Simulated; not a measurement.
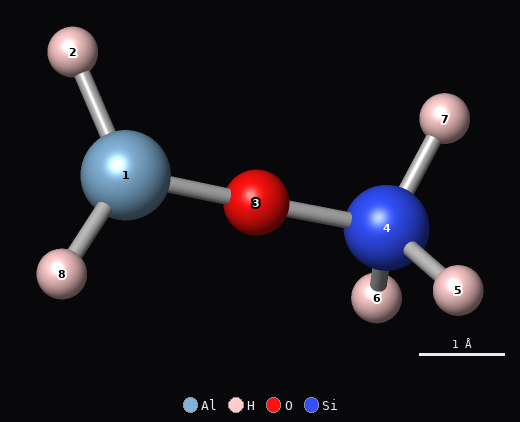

Fig. 1: The input geometry (ball-and-stick view, seen at a tilt; atoms are numbered from 1 in the order of the input). Sticks mark near contacts. Bond lengths as drawn: Al–H 1.60 Å, Al–O 1.71 Å, H–Si 1.50 Å and O–Si 1.70 Å.

## Molecular dynamics of AlSiH5O (part 1 of 3)

The run: molecular dynamics of AlSiH5O. Method and program: RKS B3LYP/6-31G.

It belongs to a series of runs on one base structure; here: dynamics from the start. Figures and captions count atoms from 1; the log counts them from 0 in places.

## The input
```yaml
crystal:
  periodic: [false, false, false]
  atoms:
    - { symbol: Al, position_ang: [-0.157572, 0.086763, 0.08994] }
    - { symbol: H, position_ang: [-0.027141, 0.473713, 1.636972] }
    - { symbol: O, position_ang: [1.146184, -0.730292, -0.660718] }
    - { symbol: Si, position_ang: [2.442747, -1.551633, -1.382581] }
    - { symbol: H, position_ang: [1.934091, -2.685912, -2.229829] }
    - { symbol: H, position_ang: [3.2267, -0.608133, -2.253131] }
    - { symbol: H, position_ang: [3.361768, -2.115194, -0.332735] }
    - { symbol: H, position_ang: [-1.450378, 0.429188, -0.788018] }
basis:
  gaussian: { orbitals: "6-31G" }
hamiltonian:
  xc: b3lyp
md:
  timestep: 0.25
  n_steps: 250
  ensemble: nve
  temperature: 700.0
  initial_velocities: maxwell_boltzmann
  seed: 352959
```

Hardware: 1 thread of Arm Neoverse V2, 24 GiB of memory available, shared host.

Launch command:
```bash
dft run input.yaml --threads 1 --pin off --max-ram 2048MiB --backend cpu --events-out ev --progress --plain --runs-dir out
```

## Output
```
Engine: dft, aarch64-unknown-linux-gnu
Functional definition: B3LYP
  parameter a0 = 0.2
  parameter ax = 0.72
  parameter ac = 0.81
  exchange = (1 - a0 - ax)*slater_x + ax*b88_x + a0*exact_x
  correlation = (1 - ac)*vwn_rpa_c + ac*lyp_c
557 factors; integrals over basis functions are off by at most 1.6e-4 eV
mean field evaluation 1: about -16596.8192 eV, gradient 5.8e1 eV
mean field evaluation 2: about -16558.1614 eV, gradient 1.4e2 eV
mean field evaluation 4: about -16602.8569 eV, gradient 2.2e0 eV
mean field evaluation 8: about -16602.9074 eV, gradient 3.5e-2 eV
mean field -16602.90742116 eV, -610.1455938726 hartree, gradient 1.6e-5 eV, S^2 0.000000; 0 other end points of the search recorded, 0 dependent functions left out
the calculation of the forces begins
reference -16602.90769639 eV, -610.1456039872 hartree; 20, 20 occupied and 25, 25 virtual orbitals, 557 factors
md step     0: t =     0.00 fs  T =   700.0 K  F+E_penalty+E_count = -16602.90742116 eV  E_kin = 0.542892 eV  conserved = -16602.36452916 eV  (24 SCF iters)
these checks for a lower state are left out or cut short: starts, cluster_reference, orbital_swaps, neighbouring_geometries, increment
557 factors; integrals over basis functions are off by at most 1.5e-4 eV
mean field evaluation 16: about -16602.9053 eV, gradient 2.8e-1 eV
mean field -16602.90564362 eV, -610.1455285494 hartree, gradient 5.9e-6 eV, S^2 0.000000; 0 other end points of the search recorded, 0 dependent functions left out
the calculation of the forces begins
reference -16602.90591901 eV, -610.1455386697 hartree; 20, 20 occupied and 25, 25 virtual orbitals, 557 factors
md step     1: t =     0.25 fs  T =   697.7 K  F+E_penalty+E_count = -16602.90564362 eV  E_kin = 0.541122 eV  conserved = -16602.36452190 eV  (21 SCF iters)
[... from here on the SCF iterations and repeated set-up lines of each step are left out, up to the last step ...]
md step     2: t =     0.50 fs  T =   691.1 K  F+E_penalty+E_count = -16602.90050493 eV  E_kin = 0.535994 eV  conserved = -16602.36451045 eV  (21 SCF iters)
md step     3: t =     0.75 fs  T =   680.4 K  F+E_penalty+E_count = -16602.89217048 eV  E_kin = 0.527675 eV  conserved = -16602.36449536 eV  (22 SCF iters)
md step     4: t =     1.00 fs  T =   665.8 K  F+E_penalty+E_count = -16602.88086442 eV  E_kin = 0.516388 eV  conserved = -16602.36447689 eV  (22 SCF iters)
md step     5: t =     1.25 fs  T =   647.8 K  F+E_penalty+E_count = -16602.86686071 eV  E_kin = 0.502404 eV  conserved = -16602.36445658 eV  (21 SCF iters)
md step     6: t =     1.50 fs  T =   626.7 K  F+E_penalty+E_count = -16602.85047032 eV  E_kin = 0.486036 eV  conserved = -16602.36443467 eV  (22 SCF iters)
md step     7: t =     1.75 fs  T =   602.9 K  F+E_penalty+E_count = -16602.83203278 eV  E_kin = 0.467621 eV  conserved = -16602.36441163 eV  (22 SCF iters)
md step     8: t =     2.00 fs  T =   577.0 K  F+E_penalty+E_count = -16602.81190674 eV  E_kin = 0.447519 eV  conserved = -16602.36438811 eV  (21 SCF iters)
md step     9: t =     2.25 fs  T =   549.4 K  F+E_penalty+E_count = -16602.79046095 eV  E_kin = 0.426096 eV  conserved = -16602.36436455 eV  (22 SCF iters)
md step    10: t =     2.50 fs  T =   520.6 K  F+E_penalty+E_count = -16602.76806658 eV  E_kin = 0.403725 eV  conserved = -16602.36434132 eV  (22 SCF iters)
md step    11: t =     2.75 fs  T =   491.0 K  F+E_penalty+E_count = -16602.74509041 eV  E_kin = 0.380772 eV  conserved = -16602.36431891 eV  (22 SCF iters)
md step    12: t =     3.00 fs  T =   461.1 K  F+E_penalty+E_count = -16602.72188843 eV  E_kin = 0.357591 eV  conserved = -16602.36429758 eV  (22 SCF iters)
md step    13: t =     3.25 fs  T =   431.3 K  F+E_penalty+E_count = -16602.69880060 eV  E_kin = 0.334523 eV  conserved = -16602.36427756 eV  (22 SCF iters)
md step    14: t =     3.50 fs  T =   402.1 K  F+E_penalty+E_count = -16602.67614645 eV  E_kin = 0.311887 eV  conserved = -16602.36425908 eV  (22 SCF iters)
md step    15: t =     3.75 fs  T =   373.9 K  F+E_penalty+E_count = -16602.65422095 eV  E_kin = 0.289979 eV  conserved = -16602.36424218 eV  (21 SCF iters)
md step    16: t =     4.00 fs  T =   346.9 K  F+E_penalty+E_count = -16602.63329188 eV  E_kin = 0.269065 eV  conserved = -16602.36422735 eV  (22 SCF iters)
md step    17: t =     4.25 fs  T =   321.6 K  F+E_penalty+E_count = -16602.61359607 eV  E_kin = 0.249382 eV  conserved = -16602.36421435 eV  (22 SCF iters)
md step    18: t =     4.50 fs  T =   298.0 K  F+E_penalty+E_count = -16602.59533872 eV  E_kin = 0.231135 eV  conserved = -16602.36420370 eV  (21 SCF iters)
md step    19: t =     4.75 fs  T =   276.6 K  F+E_penalty+E_count = -16602.57869021 eV  E_kin = 0.214495 eV  conserved = -16602.36419521 eV  (21 SCF iters)
md step    20: t =     5.00 fs  T =   257.4 K  F+E_penalty+E_count = -16602.56378586 eV  E_kin = 0.199597 eV  conserved = -16602.36418897 eV  (22 SCF iters)
md step    21: t =     5.25 fs  T =   240.5 K  F+E_penalty+E_count = -16602.55072476 eV  E_kin = 0.186540 eV  conserved = -16602.36418500 eV  (21 SCF iters)
md step    22: t =     5.50 fs  T =   226.1 K  F+E_penalty+E_count = -16602.53956927 eV  E_kin = 0.175386 eV  conserved = -16602.36418332 eV  (25 SCF iters)
md step    23: t =     5.75 fs  T =   214.2 K  F+E_penalty+E_count = -16602.53034492 eV  E_kin = 0.166161 eV  conserved = -16602.36418391 eV  (21 SCF iters)
md step    24: t =     6.00 fs  T =   204.8 K  F+E_penalty+E_count = -16602.52304099 eV  E_kin = 0.158854 eV  conserved = -16602.36418703 eV  (21 SCF iters)
md step    25: t =     6.25 fs  T =   197.8 K  F+E_penalty+E_count = -16602.51760999 eV  E_kin = 0.153418 eV  conserved = -16602.36419209 eV  (21 SCF iters)
md step    26: t =     6.50 fs  T =   193.1 K  F+E_penalty+E_count = -16602.51397039 eV  E_kin = 0.149771 eV  conserved = -16602.36419926 eV  (21 SCF iters)
md step    27: t =     6.75 fs  T =   190.6 K  F+E_penalty+E_count = -16602.51200710 eV  E_kin = 0.147799 eV  conserved = -16602.36420843 eV  (22 SCF iters)
md step    28: t =     7.00 fs  T =   190.0 K  F+E_penalty+E_count = -16602.51157380 eV  E_kin = 0.147354 eV  conserved = -16602.36421946 eV  (22 SCF iters)
md step    29: t =     7.25 fs  T =   191.2 K  F+E_penalty+E_count = -16602.51249567 eV  E_kin = 0.148263 eV  conserved = -16602.36423226 eV  (22 SCF iters)
md step    30: t =     7.50 fs  T =   193.8 K  F+E_penalty+E_count = -16602.51457235 eV  E_kin = 0.150326 eV  conserved = -16602.36424641 eV  (22 SCF iters)
md step    31: t =     7.75 fs  T =   197.7 K  F+E_penalty+E_count = -16602.51758246 eV  E_kin = 0.153321 eV  conserved = -16602.36426172 eV  (22 SCF iters)
md step    32: t =     8.00 fs  T =   202.4 K  F+E_penalty+E_count = -16602.52128807 eV  E_kin = 0.157010 eV  conserved = -16602.36427786 eV  (21 SCF iters)
md step    33: t =     8.25 fs  T =   207.8 K  F+E_penalty+E_count = -16602.52544040 eV  E_kin = 0.161146 eV  conserved = -16602.36429444 eV  (20 SCF iters)
md step    34: t =     8.50 fs  T =   213.4 K  F+E_penalty+E_count = -16602.52978619 eV  E_kin = 0.165475 eV  conserved = -16602.36431097 eV  (20 SCF iters)
md step    35: t =     8.75 fs  T =   218.9 K  F+E_penalty+E_count = -16602.53407520 eV  E_kin = 0.169748 eV  conserved = -16602.36432698 eV  (21 SCF iters)
md step    36: t =     9.00 fs  T =   224.0 K  F+E_penalty+E_count = -16602.53806816 eV  E_kin = 0.173726 eV  conserved = -16602.36434197 eV  (20 SCF iters)
md step    37: t =     9.25 fs  T =   228.5 K  F+E_penalty+E_count = -16602.54154545 eV  E_kin = 0.177190 eV  conserved = -16602.36435531 eV  (20 SCF iters)
md step    38: t =     9.50 fs  T =   232.0 K  F+E_penalty+E_count = -16602.54431664 eV  E_kin = 0.179950 eV  conserved = -16602.36436655 eV  (20 SCF iters)
md step    39: t =     9.75 fs  T =   234.5 K  F+E_penalty+E_count = -16602.54622924 eV  E_kin = 0.181854 eV  conserved = -16602.36437478 eV  (20 SCF iters)
md step    40: t =    10.00 fs  T =   235.7 K  F+E_penalty+E_count = -16602.54717882 eV  E_kin = 0.182799 eV  conserved = -16602.36437957 eV  (21 SCF iters)
md step    41: t =    10.25 fs  T =   235.6 K  F+E_penalty+E_count = -16602.54711719 eV  E_kin = 0.182737 eV  conserved = -16602.36438040 eV  (21 SCF iters)
md step    42: t =    10.50 fs  T =   234.3 K  F+E_penalty+E_count = -16602.54605990 eV  E_kin = 0.181683 eV  conserved = -16602.36437689 eV  (21 SCF iters)
md step    43: t =    10.75 fs  T =   231.7 K  F+E_penalty+E_count = -16602.54409199 eV  E_kin = 0.179723 eV  conserved = -16602.36436877 eV  (21 SCF iters)
md step    44: t =    11.00 fs  T =   228.2 K  F+E_penalty+E_count = -16602.54137108 eV  E_kin = 0.177015 eV  conserved = -16602.36435601 eV  (21 SCF iters)
md step    45: t =    11.25 fs  T =   224.1 K  F+E_penalty+E_count = -16602.53812732 eV  E_kin = 0.173789 eV  conserved = -16602.36433879 eV  (21 SCF iters)
md step    46: t =    11.50 fs  T =   219.6 K  F+E_penalty+E_count = -16602.53465943 eV  E_kin = 0.170342 eV  conserved = -16602.36431762 eV  (25 SCF iters)
md step    47: t =    11.75 fs  T =   215.4 K  F+E_penalty+E_count = -16602.53132621 eV  E_kin = 0.167033 eV  conserved = -16602.36429329 eV  (21 SCF iters)
md step    48: t =    12.00 fs  T =   211.8 K  F+E_penalty+E_count = -16602.52853337 eV  E_kin = 0.164266 eV  conserved = -16602.36426693 eV  (21 SCF iters)
md step    49: t =    12.25 fs  T =   209.5 K  F+E_penalty+E_count = -16602.52671582 eV  E_kin = 0.162476 eV  conserved = -16602.36424008 eV  (21 SCF iters)
md step    50: t =    12.50 fs  T =   209.0 K  F+E_penalty+E_count = -16602.52631482 eV  E_kin = 0.162101 eV  conserved = -16602.36421398 eV  (21 SCF iters)
md step    51: t =    12.75 fs  T =   210.9 K  F+E_penalty+E_count = -16602.52775374 eV  E_kin = 0.163563 eV  conserved = -16602.36419057 eV  (21 SCF iters)
md step    52: t =    13.00 fs  T =   215.6 K  F+E_penalty+E_count = -16602.53141038 eV  E_kin = 0.167239 eV  conserved = -16602.36417162 eV  (21 SCF iters)
md step    53: t =    13.25 fs  T =   223.6 K  F+E_penalty+E_count = -16602.53758994 eV  E_kin = 0.173431 eV  conserved = -16602.36415868 eV  (21 SCF iters)
md step    54: t =    13.50 fs  T =   235.1 K  F+E_penalty+E_count = -16602.54650066 eV  E_kin = 0.182348 eV  conserved = -16602.36415298 eV  (21 SCF iters)
md step    55: t =    13.75 fs  T =   250.2 K  F+E_penalty+E_count = -16602.55823415 eV  E_kin = 0.194078 eV  conserved = -16602.36415575 eV  (21 SCF iters)
md step    56: t =    14.00 fs  T =   268.9 K  F+E_penalty+E_count = -16602.57275082 eV  E_kin = 0.208584 eV  conserved = -16602.36416680 eV  (21 SCF iters)
md step    57: t =    14.25 fs  T =   291.0 K  F+E_penalty+E_count = -16602.58987628 eV  E_kin = 0.225690 eV  conserved = -16602.36418607 eV  (21 SCF iters)
md step    58: t =    14.50 fs  T =   316.0 K  F+E_penalty+E_count = -16602.60930444 eV  E_kin = 0.245091 eV  conserved = -16602.36421294 eV  (21 SCF iters)
md step    59: t =    14.75 fs  T =   343.4 K  F+E_penalty+E_count = -16602.63060996 eV  E_kin = 0.266364 eV  conserved = -16602.36424592 eV  (21 SCF iters)
md step    60: t =    15.00 fs  T =   372.6 K  F+E_penalty+E_count = -16602.65326938 eV  E_kin = 0.288986 eV  conserved = -16602.36428322 eV  (22 SCF iters)
md step    61: t =    15.25 fs  T =   402.8 K  F+E_penalty+E_count = -16602.67668811 eV  E_kin = 0.312365 eV  conserved = -16602.36432300 eV  (22 SCF iters)
md step    62: t =    15.50 fs  T =   433.1 K  F+E_penalty+E_count = -16602.70023084 eV  E_kin = 0.335868 eV  conserved = -16602.36436319 eV  (22 SCF iters)
md step    63: t =    15.75 fs  T =   462.7 K  F+E_penalty+E_count = -16602.72325385 eV  E_kin = 0.358852 eV  conserved = -16602.36440176 eV  (22 SCF iters)
md step    64: t =    16.00 fs  T =   490.9 K  F+E_penalty+E_count = -16602.74513580 eV  E_kin = 0.380699 eV  conserved = -16602.36443677 eV  (22 SCF iters)
md step    65: t =    16.25 fs  T =   516.8 K  F+E_penalty+E_count = -16602.76530611 eV  E_kin = 0.400839 eV  conserved = -16602.36446721 eV  (22 SCF iters)
md step    66: t =    16.50 fs  T =   540.0 K  F+E_penalty+E_count = -16602.78326637 eV  E_kin = 0.418775 eV  conserved = -16602.36449181 eV  (22 SCF iters)
md step    67: t =    16.75 fs  T =   559.7 K  F+E_penalty+E_count = -16602.79860795 eV  E_kin = 0.434098 eV  conserved = -16602.36450987 eV  (22 SCF iters)
md step    68: t =    17.00 fs  T =   575.7 K  F+E_penalty+E_count = -16602.81102281 eV  E_kin = 0.446501 eV  conserved = -16602.36452163 eV  (22 SCF iters)
md step    69: t =    17.25 fs  T =   587.7 K  F+E_penalty+E_count = -16602.82030605 eV  E_kin = 0.455780 eV  conserved = -16602.36452636 eV  (22 SCF iters)
md step    70: t =    17.50 fs  T =   595.5 K  F+E_penalty+E_count = -16602.82635749 eV  E_kin = 0.461832 eV  conserved = -16602.36452506 eV  (24 SCF iters)
md step    71: t =    17.75 fs  T =   599.1 K  F+E_penalty+E_count = -16602.82917391 eV  E_kin = 0.464656 eV  conserved = -16602.36451822 eV  (21 SCF iters)
md step    72: t =    18.00 fs  T =   598.7 K  F+E_penalty+E_count = -16602.82884076 eV  E_kin = 0.464334 eV  conserved = -16602.36450663 eV  (21 SCF iters)
md step    73: t =    18.25 fs  T =   594.4 K  F+E_penalty+E_count = -16602.82552047 eV  E_kin = 0.461029 eV  conserved = -16602.36449115 eV  (21 SCF iters)
md step    74: t =    18.50 fs  T =   586.6 K  F+E_penalty+E_count = -16602.81943951 eV  E_kin = 0.454967 eV  conserved = -16602.36447258 eV  (21 SCF iters)
md step    75: t =    18.75 fs  T =   575.6 K  F+E_penalty+E_count = -16602.81087469 eV  E_kin = 0.446423 eV  conserved = -16602.36445139 eV  (21 SCF iters)
md step    76: t =    19.00 fs  T =   561.8 K  F+E_penalty+E_count = -16602.80014141 eV  E_kin = 0.435712 eV  conserved = -16602.36442919 eV  (21 SCF iters)
md step    77: t =    19.25 fs  T =   545.6 K  F+E_penalty+E_count = -16602.78757865 eV  E_kin = 0.423172 eV  conserved = -16602.36440630 eV  (21 SCF iters)
md step    78: t =    19.50 fs  T =   527.6 K  F+E_penalty+E_count = -16602.77353907 eV  E_kin = 0.409156 eV  conserved = -16602.36438333 eV  (21 SCF iters)
md step    79: t =    19.75 fs  T =   508.0 K  F+E_penalty+E_count = -16602.75837843 eV  E_kin = 0.394018 eV  conserved = -16602.36436091 eV  (21 SCF iters)
md step    80: t =    20.00 fs  T =   487.5 K  F+E_penalty+E_count = -16602.74244640 eV  E_kin = 0.378107 eV  conserved = -16602.36433945 eV  (21 SCF iters)
md step    81: t =    20.25 fs  T =   466.4 K  F+E_penalty+E_count = -16602.72607896 eV  E_kin = 0.361760 eV  conserved = -16602.36431913 eV  (21 SCF iters)
md step    82: t =    20.50 fs  T =   445.2 K  F+E_penalty+E_count = -16602.70959303 eV  E_kin = 0.345292 eV  conserved = -16602.36430068 eV  (20 SCF iters)
md step    83: t =    20.75 fs  T =   424.2 K  F+E_penalty+E_count = -16602.69328008 eV  E_kin = 0.328996 eV  conserved = -16602.36428409 eV  (21 SCF iters)
md step    84: t =    21.00 fs  T =   403.8 K  F+E_penalty+E_count = -16602.67740328 eV  E_kin = 0.313134 eV  conserved = -16602.36426949 eV  (20 SCF iters)
md step    85: t =    21.25 fs  T =   384.2 K  F+E_penalty+E_count = -16602.66219455 eV  E_kin = 0.297938 eV  conserved = -16602.36425700 eV  (21 SCF iters)
md step    86: t =    21.50 fs  T =   365.7 K  F+E_penalty+E_count = -16602.64785249 eV  E_kin = 0.283606 eV  conserved = -16602.36424662 eV  (21 SCF iters)
md step    87: t =    21.75 fs  T =   348.5 K  F+E_penalty+E_count = -16602.63454170 eV  E_kin = 0.270303 eV  conserved = -16602.36423848 eV  (20 SCF iters)
md step    88: t =    22.00 fs  T =   332.9 K  F+E_penalty+E_count = -16602.62239202 eV  E_kin = 0.258159 eV  conserved = -16602.36423252 eV  (20 SCF iters)
md step    89: t =    22.25 fs  T =   318.8 K  F+E_penalty+E_count = -16602.61149903 eV  E_kin = 0.247270 eV  conserved = -16602.36422863 eV  (20 SCF iters)
md step    90: t =    22.50 fs  T =   306.5 K  F+E_penalty+E_count = -16602.60192509 eV  E_kin = 0.237698 eV  conserved = -16602.36422674 eV  (20 SCF iters)
md step    91: t =    22.75 fs  T =   295.9 K  F+E_penalty+E_count = -16602.59370089 eV  E_kin = 0.229474 eV  conserved = -16602.36422696 eV  (20 SCF iters)
md step    92: t =    23.00 fs  T =   287.0 K  F+E_penalty+E_count = -16602.58682658 eV  E_kin = 0.222598 eV  conserved = -16602.36422875 eV  (22 SCF iters)
md step    93: t =    23.25 fs  T =   279.9 K  F+E_penalty+E_count = -16602.58127526 eV  E_kin = 0.217043 eV  conserved = -16602.36423203 eV  (21 SCF iters)
md step    94: t =    23.50 fs  T =   274.3 K  F+E_penalty+E_count = -16602.57699533 eV  E_kin = 0.212759 eV  conserved = -16602.36423668 eV  (24 SCF iters)
md step    95: t =    23.75 fs  T =   270.3 K  F+E_penalty+E_count = -16602.57391359 eV  E_kin = 0.209671 eV  conserved = -16602.36424248 eV  (22 SCF iters)
md step    96: t =    24.00 fs  T =   267.8 K  F+E_penalty+E_count = -16602.57193883 eV  E_kin = 0.207690 eV  conserved = -16602.36424922 eV  (22 SCF iters)
md step    97: t =    24.25 fs  T =   266.5 K  F+E_penalty+E_count = -16602.57096559 eV  E_kin = 0.206709 eV  conserved = -16602.36425667 eV  (22 SCF iters)
md step    98: t =    24.50 fs  T =   266.4 K  F+E_penalty+E_count = -16602.57087803 eV  E_kin = 0.206613 eV  conserved = -16602.36426456 eV  (22 SCF iters)
md step    99: t =    24.75 fs  T =   267.3 K  F+E_penalty+E_count = -16602.57155394 eV  E_kin = 0.207281 eV  conserved = -16602.36427267 eV  (21 SCF iters)
md step   100: t =    25.00 fs  T =   269.0 K  F+E_penalty+E_count = -16602.57286864 eV  E_kin = 0.208588 eV  conserved = -16602.36428079 eV  (21 SCF iters)
md step   101: t =    25.25 fs  T =   271.3 K  F+E_penalty+E_count = -16602.57469866 eV  E_kin = 0.210410 eV  conserved = -16602.36428870 eV  (22 SCF iters)
md step   102: t =    25.50 fs  T =   274.2 K  F+E_penalty+E_count = -16602.57692520 eV  E_kin = 0.212629 eV  conserved = -16602.36429624 eV  (21 SCF iters)
md step   103: t =    25.75 fs  T =   277.4 K  F+E_penalty+E_count = -16602.57943693 eV  E_kin = 0.215134 eV  conserved = -16602.36430322 eV  (21 SCF iters)
md step   104: t =    26.00 fs  T =   280.9 K  F+E_penalty+E_count = -16602.58213255 eV  E_kin = 0.217823 eV  conserved = -16602.36430960 eV  (20 SCF iters)
md step   105: t =    26.25 fs  T =   284.4 K  F+E_penalty+E_count = -16602.58492242 eV  E_kin = 0.220607 eV  conserved = -16602.36431539 eV  (20 SCF iters)
md step   106: t =    26.50 fs  T =   288.1 K  F+E_penalty+E_count = -16602.58772938 eV  E_kin = 0.223409 eV  conserved = -16602.36432036 eV  (20 SCF iters)
md step   107: t =    26.75 fs  T =   291.6 K  F+E_penalty+E_count = -16602.59048972 eV  E_kin = 0.226165 eV  conserved = -16602.36432456 eV  (21 SCF iters)
md step   108: t =    27.00 fs  T =   295.0 K  F+E_penalty+E_count = -16602.59315303 eV  E_kin = 0.228825 eV  conserved = -16602.36432807 eV  (21 SCF iters)
md step   109: t =    27.25 fs  T =   298.3 K  F+E_penalty+E_count = -16602.59568202 eV  E_kin = 0.231351 eV  conserved = -16602.36433106 eV  (21 SCF iters)
md step   110: t =    27.50 fs  T =   301.4 K  F+E_penalty+E_count = -16602.59805167 eV  E_kin = 0.233718 eV  conserved = -16602.36433317 eV  (21 SCF iters)
md step   111: t =    27.75 fs  T =   304.2 K  F+E_penalty+E_count = -16602.60025024 eV  E_kin = 0.235916 eV  conserved = -16602.36433454 eV  (21 SCF iters)
md step   112: t =    28.00 fs  T =   306.8 K  F+E_penalty+E_count = -16602.60227910 eV  E_kin = 0.237944 eV  conserved = -16602.36433502 eV  (22 SCF iters)
md step   113: t =    28.25 fs  T =   309.2 K  F+E_penalty+E_count = -16602.60415438 eV  E_kin = 0.239820 eV  conserved = -16602.36433459 eV  (21 SCF iters)
md step   114: t =    28.50 fs  T =   311.5 K  F+E_penalty+E_count = -16602.60590843 eV  E_kin = 0.241575 eV  conserved = -16602.36433294 eV  (21 SCF iters)
md step   115: t =    28.75 fs  T =   313.7 K  F+E_penalty+E_count = -16602.60759259 eV  E_kin = 0.243263 eV  conserved = -16602.36432980 eV  (22 SCF iters)
md step   116: t =    29.00 fs  T =   315.8 K  F+E_penalty+E_count = -16602.60927992 eV  E_kin = 0.244955 eV  conserved = -16602.36432509 eV  (21 SCF iters)
md step   117: t =    29.25 fs  T =   318.2 K  F+E_penalty+E_count = -16602.61106691 eV  E_kin = 0.246748 eV  conserved = -16602.36431868 eV  (24 SCF iters)
md step   118: t =    29.50 fs  T =   320.8 K  F+E_penalty+E_count = -16602.61307444 eV  E_kin = 0.248764 eV  conserved = -16602.36431069 eV  (21 SCF iters)
md step   119: t =    29.75 fs  T =   323.8 K  F+E_penalty+E_count = -16602.61544626 eV  E_kin = 0.251145 eV  conserved = -16602.36430133 eV  (20 SCF iters)
```

Run time: the B3LYP/6-31G dynamics run behind this (8 atoms in its input) took 6.4 min of wall time on one thread of Arm Neoverse V2. The machine was shared, so the time is rough. The program was a development build.
